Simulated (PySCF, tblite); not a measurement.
# GeF₄: changes of charge, electronic excitations, part 2 of 3

tblite 0.8.0 and PySCF 2.14.0. Atoms count from 0. Earlier steps stand in the parts before.

## 8. Geometry optimisation with GFN2-xTB

This step treats GeF4+ (doublet), labelled `[F][Ge]([F])([F])[F+]` (the label fixes atoms and charge, not where charge and spin sit).

What the job is given:

```
{"job": {"kind": "relax", "xc": "GFN2-xTB", "basis": "xTB"}, "charge": 1, "multiplicity": 2}
F      1.308800    -1.106800    -0.112500
Ge    -0.006900     0.009500    -0.030500
F      0.632900     1.576900    -0.038400
F     -1.048100    -0.216800    -1.342800
F     -0.848800    -0.251400     1.453300
```

The program printed:

```text
step      E/eV     max force
  0    -552.14918    0.348
  1    -552.15188    0.245
  2    -552.15455    0.024
  3    -552.15457    0.021
  4    -552.15472    0.027
  5    -552.15475    0.026
  6    -552.15483    0.022
  7    -552.15487    0.020
  8    -552.15490    0.013
  9    -552.15491    0.008
```

Relaxation path:

| step | energy from step 0 (eV) | largest force (eV/Å) |
| --- | --- | --- |
| 0 | 0.0000 | 0.3479 |
| 1 | -0.0027 | 0.2451 |
| 2 | -0.0054 | 0.0237 |
| 3 | -0.0054 | 0.0215 |
| 4 | -0.0055 | 0.0271 |
| 5 | -0.0056 | 0.0263 |
| 6 | -0.0056 | 0.0216 |
| 7 | -0.0057 | 0.0199 |
| 8 | -0.0057 | 0.0126 |
| 9 | -0.0057 | 0.0079 |

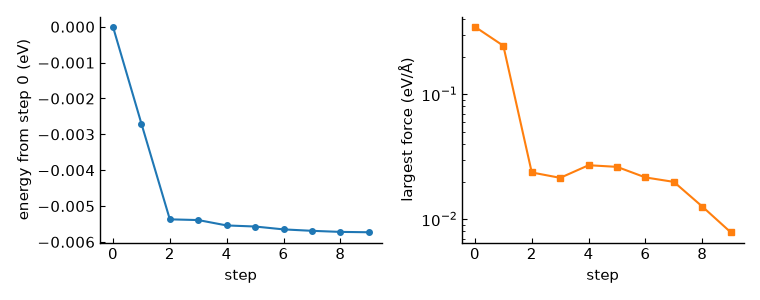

Energy and force, step by step.

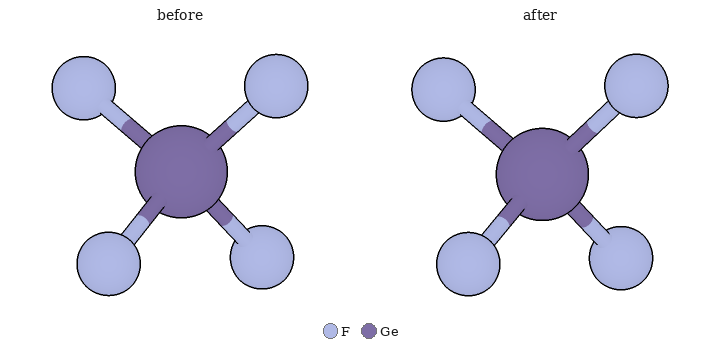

Before and after, at one scale.

Distances of close pairs at the start and the end, largest changes first:

| bond | before (Å) | after (Å) | change (Å) |
| --- | --- | --- | --- |
| F0–Ge1 | 1.727 | 1.708 | -0.019 |
| Ge1–F3 | 1.690 | 1.709 | +0.018 |
| Ge1–F4 | 1.726 | 1.708 | -0.018 |
| Ge1–F2 | 1.693 | 1.708 | +0.015 |

The end geometry stands in the next job.

## 9. Vibrational analysis with GFN2-xTB

What the job is given:

```
{"job": {"kind": "ir", "xc": "GFN2-xTB", "basis": "xTB"}, "charge": 1, "multiplicity": 2}
F      1.299224    -1.110944    -0.116764
Ge     0.007699     0.002613    -0.013912
F      0.631043     1.592126    -0.042065
F     -1.048856    -0.219439    -1.338170
F     -0.851157    -0.253050     1.440038
```

The program printed:

```text
mode    cm-1     km/mol
  1      56.1      0.00
  2      58.3      0.00
  3     114.5      9.18
  4     114.9      9.23
  5     115.1      9.36
  6     410.5      0.00
  7     427.5      3.13
  8     427.8      3.16
  9     429.1      3.25
ZPE 12.883  H(298)-E 35.684  G(298)-E -68.466 kJ/mol  S 349.32 J/(mol K)
```

Which atoms move in the most intense modes:

| cm⁻¹ | km/mol | atoms |
| --- | --- | --- |
| 114 | 9.2 | Ge1 30 %, F4 21 %, F2 21 %, F3 15 % |
| 115 | 9.2 | Ge1 30 %, F0 22 %, F3 19 %, F2 17 % |
| 115 | 9.4 | Ge1 30 %, F4 20 %, F3 19 %, F0 16 % |
| 428 | 3.1 | F3 54 %, Ge1 21 %, F4 13 %, F0 11 % |
| 428 | 3.2 | F0 46 %, Ge1 21 %, F4 19 %, F2 13 % |
| 429 | 3.2 | F2 48 %, F4 28 %, Ge1 21 % |

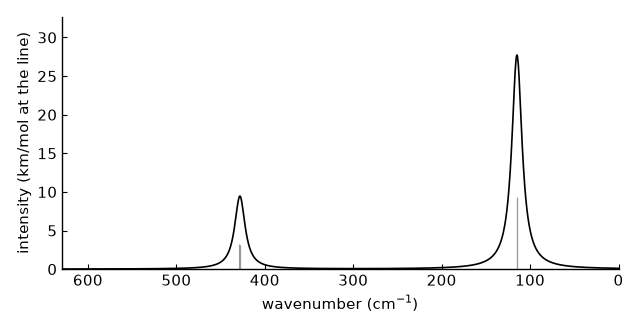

The infrared spectrum from these modes, unscaled. Lines are broadened to a width of 14 cm⁻¹ (Lorentzian).

## 10. Relaxing the molecule at PBE0-D3(BJ)/def2-SVP

This step treats GeF4+ (doublet), labelled `[F][Ge]([F])([F])[F+]` (the label fixes atoms and charge, not where charge and spin sit).

What the job is given:

```
{"job": {"xc": "PBE0", "basis": "def2-SVP", "d3": "d3bj", "grid": 1, "kind": "geom"}, "charge": 1, "multiplicity": 2}
F      1.299224    -1.110944    -0.116764
Ge     0.007699     0.002613    -0.013912
F      0.631043     1.592126    -0.042065
F     -1.048856    -0.219439    -1.338170
F     -0.851157    -0.253050     1.440038
```

The program printed:

```text
step   0  E = -2474.74111312  max force = 0.004817
step   1  E = -2474.74144868  max force = 0.006814
step   2  E = -2474.74164470  max force = 0.004218
step   3  E = -2474.74191098  max force = 0.004367
step   4  E = -2474.74304122  max force = 0.021816
step   5  E = -2474.74457075  max force = 0.027122
step   6  E = -2474.74670883  max force = 0.022617
step   7  E = -2474.75272943  max force = 0.050024
step   8  E = -2474.75653367  max force = 0.038273
step   9  E = -2474.76140383  max force = 0.016341
step  10  E = -2474.76319595  max force = 0.008635
step  11  E = -2474.76497295  max force = 0.011059
step  12  E = -2474.76524537  max force = 0.004798
step  13  E = -2474.76539964  max force = 0.003826
step  14  E = -2474.76554542  max force = 0.001687
step  15  E = -2474.76556615  max force = 0.001121
step  16  E = -2474.76559494  max force = 0.002197
step  17  E = -2474.76566266  max force = 0.003314
step  18  E = -2474.76569293  max force = 0.002837
step  19  E = -2474.76577243  max force = 0.001233
step  20  E = -2474.76582586  max force = 0.003070
step  21  E = -2474.76584438  max force = 0.002109
step  22  E = -2474.76585212  max force = 0.000433
optimisation converged
```

Wall time 2.1 min (1 thread of Arm Neoverse V1, shared host).

Along the way:

| step | energy from step 0 (eV) | largest force component (eV/Å) |
| --- | --- | --- |
| 0 | 0.0000 | 0.2477 |
| 1 | -0.0091 | 0.3504 |
| 2 | -0.0145 | 0.2169 |
| 3 | -0.0217 | 0.2246 |
| 4 | -0.0525 | 1.1218 |
| 5 | -0.0941 | 1.3947 |
| 6 | -0.1523 | 1.1630 |
| 7 | -0.3161 | 2.5723 |
| 8 | -0.4196 | 1.9681 |
| 9 | -0.5521 | 0.8403 |
| 10 | -0.6009 | 0.4440 |
| 11 | -0.6493 | 0.5687 |
| 12 | -0.6567 | 0.2467 |
| 13 | -0.6609 | 0.1967 |
| 14 | -0.6648 | 0.0867 |
| 15 | -0.6654 | 0.0576 |
| 16 | -0.6662 | 0.1130 |
| 17 | -0.6680 | 0.1704 |
| 18 | -0.6689 | 0.1459 |
| 19 | -0.6710 | 0.0634 |
| 20 | -0.6725 | 0.1579 |
| 21 | -0.6730 | 0.1084 |
| 22 | -0.6732 | 0.0223 |

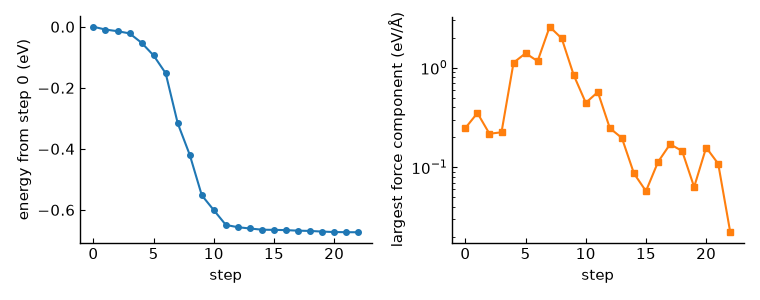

Energy and largest force along the relaxation.

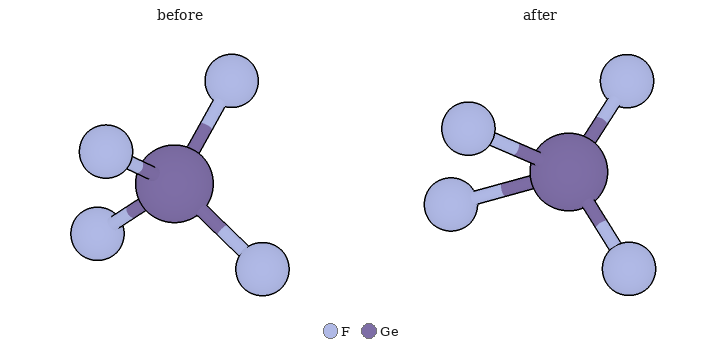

The geometry before (left) and after (right).

Distances of close pairs at the start and the end, largest changes first:

| bond | before (Å) | after (Å) | change (Å) |
| --- | --- | --- | --- |
| Ge1–F4 | 1.708 | 1.796 | +0.088 |
| Ge1–F3 | 1.709 | 1.796 | +0.087 |
| F0–Ge1 | 1.708 | 1.661 | -0.047 |
| Ge1–F2 | 1.708 | 1.662 | -0.045 |

The next job starts from the end point, and lists it.

| at the end point | value |
| --- | --- |
| point group (found at 0.08 Å tolerance) | C2v |
| rotational constants (GHz, main isotopes) | 4.210, 3.545, 2.753 |
| ⟨S²⟩ | 0.757 |

## 11. Harmonic vibrations (GeF4+ (doublet), [F][Ge]([F])([F])[F+]): PBE0-D3(BJ)/def2-SVP

What the job is given:

```
{"job": {"xc": "PBE0", "basis": "def2-SVP", "d3": "d3bj", "grid": 2, "kind": "hessian"}, "charge": 1, "multiplicity": 2}
F      1.217940    -1.341844    -0.032956
Ge     0.275302     0.026209    -0.052229
F      0.912460     1.540416    -0.305426
F     -1.317489    -0.222173    -0.844099
F     -1.045111     0.006933     1.164573
```

The program printed:

```text
coarse grid: 28616 points
cycle   1  E = -2474.5890104603  dE =  2.980e-01  |g| = 6.901e-01  |ddm| = 1.950e+00
cycle   2  E = -2474.2915753270  dE =  2.974e-01  |g| = 1.215e+00  |ddm| = 1.668e+00
cycle   3  E = -2474.7609474482  dE = -4.694e-01  |g| = 1.213e-01  |ddm| = 1.016e+00
cycle   4  E = -2474.7650557890  dE = -4.108e-03  |g| = 4.999e-02  |ddm| = 1.091e-01
cycle   5  E = -2474.7658212651  dE = -7.655e-04  |g| = 8.698e-03  |ddm| = 3.239e-02
cycle   6  E = -2474.7658457318  dE = -2.447e-05  |g| = 3.521e-03  |ddm| = 7.383e-03
cycle   7  E = -2474.7658471165  dE = -1.385e-06  |g| = 3.339e-03  |ddm| = 4.030e-03
cycle   8  E = -2474.7658509713  dE = -3.855e-06  |g| = 1.326e-03  |ddm| = 2.816e-03
final grid: 59456 points
cycle   9  E = -2474.7656268015  dE =  3.360e-06  |g| = 3.475e-03  |ddm| = 2.991e-03
cycle  10  E = -2474.7655910202  dE =  3.578e-05  |g| = 1.051e-02  |ddm| = 8.507e-03
cycle  11  E = -2474.7656313222  dE = -4.030e-05  |g| = 2.768e-04  |ddm| = 6.403e-03
cycle  12  E = -2474.7656313678  dE = -4.560e-08  |g| = 1.056e-04  |ddm| = 2.590e-04
cycle  13  E = -2474.7656314058  dE = -3.796e-08  |g| = 8.659e-05  |ddm| = 4.059e-04
cycle  14  E = -2474.7656314206  dE = -1.482e-08  |g| = 3.080e-05  |ddm| = 3.153e-04
cycle  15  E = -2474.7656314219  dE = -1.370e-09  |g| = 1.741e-05  |ddm| = 8.008e-05
cycle  16  E = -2474.7656314224  dE = -4.402e-10  |g| = 5.226e-06  |ddm| = 5.457e-05
cycle  17  E = -2474.7656314224  dE = -4.229e-11  |g| = 1.727e-06  |ddm| = 1.732e-05
converged SCF energy = -2474.7656314224

mode    cm-1
  1     140.9
  2     164.8
  3     197.2
  4     203.0
  5     328.5
  6     396.7
  7     664.9
  8     820.9
  9     893.6
ZPE 22.792  H(298)-E 41.509  G(298)-E -58.073 kJ/mol  S 334.00 J/(mol K)
```

Run time: 1.7 min. Hardware: 1 thread of Arm Neoverse V1, shared host; peak memory 1.3 GiB.

Zero-point energy 22.79 kJ/mol (xTB gave 12.88).

## 12. Single point (GeF4): wB97X-D3(BJ)/ma-def2-TZVP

Geometry: PBE0-D3(BJ)/def2-SVP, that of another charge or spin state.

What the job is given:

```
{"job": {"kind": "sp", "xc": "wB97X", "basis": "ma-def2-TZVP", "d3": "d3bj", "grid": 2}, "charge": 0, "multiplicity": 1}
F      1.217940    -1.341844    -0.032956
Ge     0.275302     0.026209    -0.052229
F      0.912460     1.540416    -0.305426
F     -1.317489    -0.222173    -0.844099
F     -1.045111     0.006933     1.164573
```

The program printed:

```text
coarse grid: 28616 points
cycle   1  E = -2476.3620430726  dE = -2.079e-01  |g| = 1.288e+00  |ddm| = 2.063e+00
cycle   2  E = -2476.2739234659  dE =  8.812e-02  |g| = 1.671e+00  |ddm| = 1.586e+00
cycle   3  E = -2476.6057241833  dE = -3.318e-01  |g| = 7.433e-02  |ddm| = 7.835e-01
cycle   4  E = -2476.6062891285  dE = -5.649e-04  |g| = 4.753e-02  |ddm| = 5.883e-02
cycle   5  E = -2476.6065917606  dE = -3.026e-04  |g| = 8.509e-03  |ddm| = 2.347e-02
cycle   6  E = -2476.6066071514  dE = -1.539e-05  |g| = 2.167e-03  |ddm| = 7.562e-03
cycle   7  E = -2476.6066083484  dE = -1.197e-06  |g| = 9.961e-04  |ddm| = 2.362e-03
final grid: 59456 points
cycle   8  E = -2476.6066171550  dE = -5.752e-07  |g| = 9.385e-04  |ddm| = 1.614e-03
cycle   9  E = -2476.6066171676  dE = -1.254e-08  |g| = 8.917e-04  |ddm| = 7.309e-04
cycle  10  E = -2476.6066172473  dE = -7.974e-08  |g| = 9.324e-05  |ddm| = 3.671e-04
cycle  11  E = -2476.6066172489  dE = -1.571e-09  |g| = 3.794e-05  |ddm| = 6.303e-05
converged SCF energy = -2476.6066172489
```

Wall time 8.2 s (1 thread of Arm Neoverse V1, shared host); peak memory 0.66 GiB.

## 13. Single point (GeF₄+ (doublet), [F][Ge]([F])([F])[F+]): wB97X-D3(BJ)/ma-def2-TZVP

Geometry: PBE0-D3(BJ)/def2-SVP.

What the job is given:

```
{"job": {"kind": "sp", "xc": "wB97X", "basis": "ma-def2-TZVP", "d3": "d3bj", "grid": 2}, "charge": 1, "multiplicity": 2}
F      1.217940    -1.341844    -0.032956
Ge     0.275302     0.026209    -0.052229
F      0.912460     1.540416    -0.305426
F     -1.317489    -0.222173    -0.844099
F     -1.045111     0.006933     1.164573
```

The program printed:

```text
final grid: 59456 points
cycle   1  E = -2476.0671764911  dE = -3.208e-02  |g| = 5.175e-01  |ddm| = 5.058e-01
cycle   2  E = -2476.0641734053  dE =  3.003e-03  |g| = 5.155e-01  |ddm| = 3.943e-01
cycle   3  E = -2476.1347845574  dE = -7.061e-02  |g| = 3.249e-02  |ddm| = 2.136e-01
cycle   4  E = -2476.1350459478  dE = -2.614e-04  |g| = 1.152e-02  |ddm| = 1.661e-02
cycle   5  E = -2476.1350974082  dE = -5.146e-05  |g| = 4.234e-03  |ddm| = 8.855e-03
cycle   6  E = -2476.1351073284  dE = -9.920e-06  |g| = 2.034e-03  |ddm| = 3.463e-03
cycle   7  E = -2476.1351114364  dE = -4.108e-06  |g| = 9.444e-04  |ddm| = 2.336e-03
cycle   8  E = -2476.1351133434  dE = -1.907e-06  |g| = 8.235e-04  |ddm| = 1.594e-03
cycle   9  E = -2476.1351145608  dE = -1.217e-06  |g| = 4.446e-04  |ddm| = 1.175e-03
cycle  10  E = -2476.1351159215  dE = -1.361e-06  |g| = 1.974e-04  |ddm| = 2.146e-03
cycle  11  E = -2476.1351162234  dE = -3.019e-07  |g| = 7.717e-05  |ddm| = 1.209e-03
cycle  12  E = -2476.1351162453  dE = -2.190e-08  |g| = 4.306e-05  |ddm| = 2.921e-04
cycle  13  E = -2476.1351162478  dE = -2.445e-09  |g| = 1.802e-05  |ddm| = 9.590e-05
converged SCF energy = -2476.1351162478
```

It took 20 s on 1 thread of Arm Neoverse V1, shared host; peak memory 0.73 GiB.

## 14. Single point (GeF4): wB97X-D3(BJ)/ma-def2-TZVP in water

Geometry: PBE0-D3(BJ)/def2-SVP.

What the job is given:

```
{"job": {"kind": "sp", "xc": "wB97X", "basis": "ma-def2-TZVP", "d3": "d3bj", "grid": 2, "solvent": "water"}, "charge": 0, "multiplicity": 1}
F      1.292605    -1.100700    -0.107211
Ge     0.003851     0.000811    -0.007449
F      0.615426     1.584525    -0.041589
F     -1.045635    -0.231446    -1.322237
F     -0.845538    -0.247588     1.441985
```

The program printed:

```text
final grid: 59456 points
cycle   1  E = -2476.6850824759  dE = -1.355e-04  |g| = 1.224e-02  |ddm| = 7.261e-02
cycle   2  E = -2476.6850877407  dE = -5.265e-06  |g| = 1.269e-02  |ddm| = 1.721e-02
cycle   3  E = -2476.6851064656  dE = -1.872e-05  |g| = 1.319e-03  |ddm| = 5.647e-03
cycle   4  E = -2476.6851067327  dE = -2.671e-07  |g| = 2.727e-04  |ddm| = 1.489e-03
cycle   5  E = -2476.6851067649  dE = -3.218e-08  |g| = 1.165e-04  |ddm| = 8.081e-04
cycle   6  E = -2476.6851067661  dE = -1.182e-09  |g| = 1.322e-05  |ddm| = 5.412e-05
converged SCF energy = -2476.6851067661
```

Run time: 5.9 s. Hardware: 1 thread of Arm Neoverse V1, shared host; peak memory 0.72 GiB.

(Continued in part 3 of 3.)
